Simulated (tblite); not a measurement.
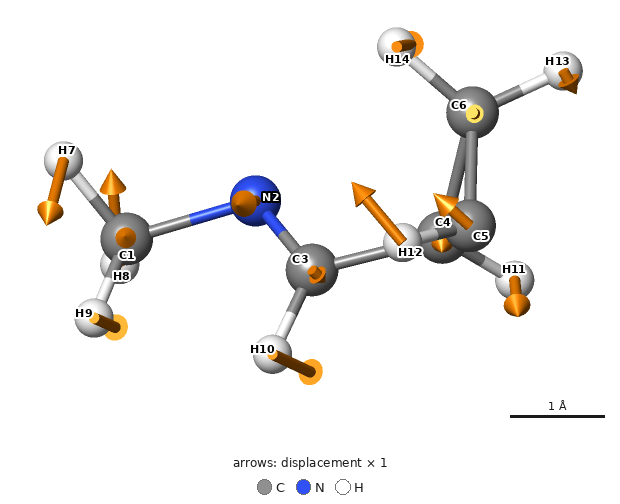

A relaxation of C₅H₈N (multiplicity 2). The starting structure is drawn; orange arrows show the displacements, at their true length. The two geometries are superimposed by the best rigid fit.

Style: ball-and-stick. Shown at a tilt.

All numbers below come from GFN2-xTB geometry optimisation, gas phase in tblite. 

### Which element moves most?

Hydrogen: up to 1.20 Å, against 0.65 Å for nitrogen.

### What did the optimiser do to the structure, and how much energy did it gain?

The energy falls by 7.77 kcal/mol in 104 geometry steps. H10 moves most after the best rigid fit: 1.20 Å. By element the largest moves are H 1.20 Å, N 0.65 Å, C 0.54 Å. Among the contacts that change: C1–N2 1.469 → 1.426 Å, C4–C5 1.452 → 1.477 Å, C4–C6 1.515 → 1.534 Å, C3–C4 1.480 → 1.467 Å. Among the angles between lasting bonds that change: C6–C5–H12 123.4° → 129.0°, C1–N2–C3 115.3° → 120.6°, C4–C6–H13 119.3° → 115.5°. Groups turn about C3–C4 by about 80°.

Cost: the GFN2-xTB geometry optimisation behind this (14 atoms in its input) needed 0.48 s (wall time) on one thread of Arm Neoverse V1, with a peak memory of 0.18 GiB. The host was shared, so the time is rough.
